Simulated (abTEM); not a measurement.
# Rocking curve of the 110 reflection of TiSb

TiSb, hexagonal, space group P6₃/mmc (No. 194); a = 4.056 Å and c = 6.222 Å. A beam of 200 keV electrons is tilted in steps through the Bragg condition of 110 (1.0 on the axis, a tilt of 6.18 mrad), in a multislice simulation (abTEM) with the atoms at rest. It is also turned 37 mrad off the zone axis [001], so that at the Bragg condition 66 % or more of the intensity stays in the row of reflections through the direct beam and 110.

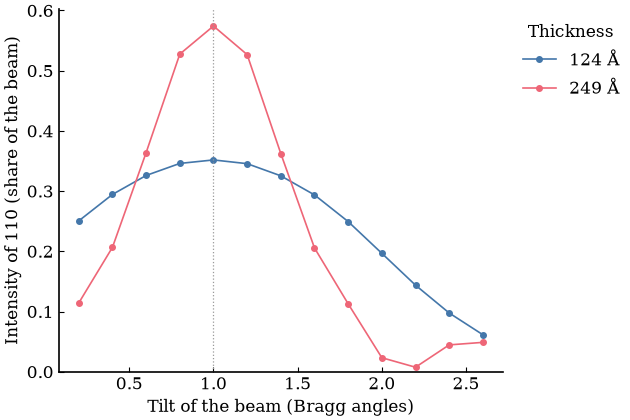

Behind 124 Å the curve is a single broad hump of 35 %. Behind 249 Å the highest value shown is 57 %, at the Bragg condition. The run says nothing on whether this crystal structure is the stable one.

Measured cost: 48 s on 1 thread of Arm Neoverse N1, shared host (abTEM, rocking curves, TiSb).
